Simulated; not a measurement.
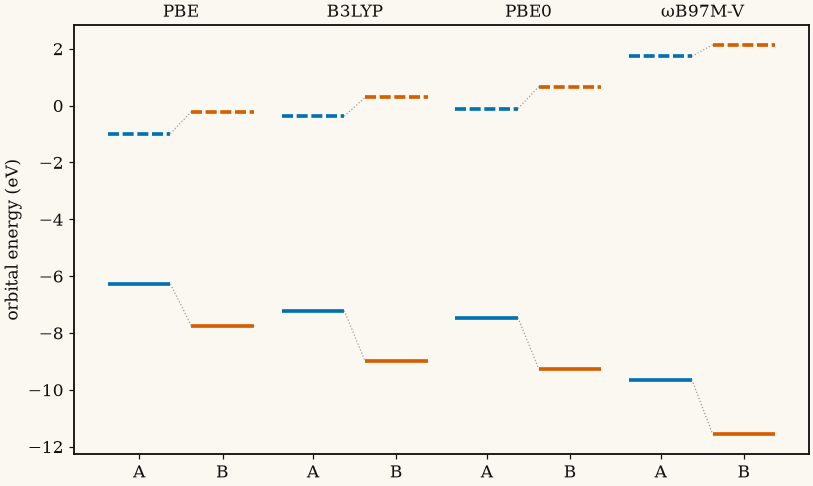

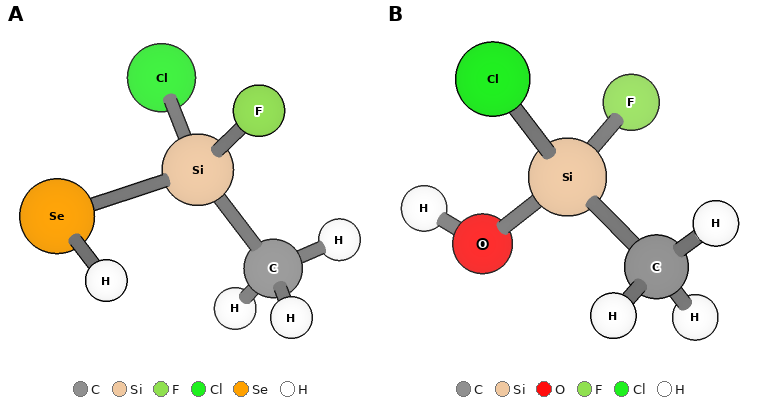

One change: A, CH₄ClFSeSi (SMILES C[Si@@](F)(Cl)[SeH]), becomes B, CH₄ClFOSi (SMILES C[Si@](O)(F)Cl). SeH on Si is replaced by OH. HOMO (solid) and LUMO (dashed) computed in def2-TZVPP at PBE0-D4/def2-TZVP geometries, both minima by their frequencies, gas phase. Empty levels above zero depend strongly on the basis.

> What does the change do to HOMO and LUMO?

PBE: the HOMO falls by 1.46 eV, the LUMO rises by 0.77 eV, and the separation goes from 5.29 to 7.52 eV. B3LYP: the HOMO falls by 1.78 eV, the LUMO rises by 0.66 eV, and the separation goes from 6.84 to 9.28 eV. PBE0: the HOMO falls by 1.81 eV, the LUMO rises by 0.77 eV, and the separation goes from 7.36 to 9.95 eV. ωB97M-V: the HOMO falls by 1.93 eV, the LUMO rises by 0.41 eV, and the separation goes from 11.38 to 13.71 eV.

> Do the functionals agree on the effect?

They agree on the direction for both levels; the HOMO shift lies between −1.93 and −1.46 eV and the LUMO shift between 0.41 and 0.77 eV, while the separations themselves differ by up to 6.2 eV between functionals.
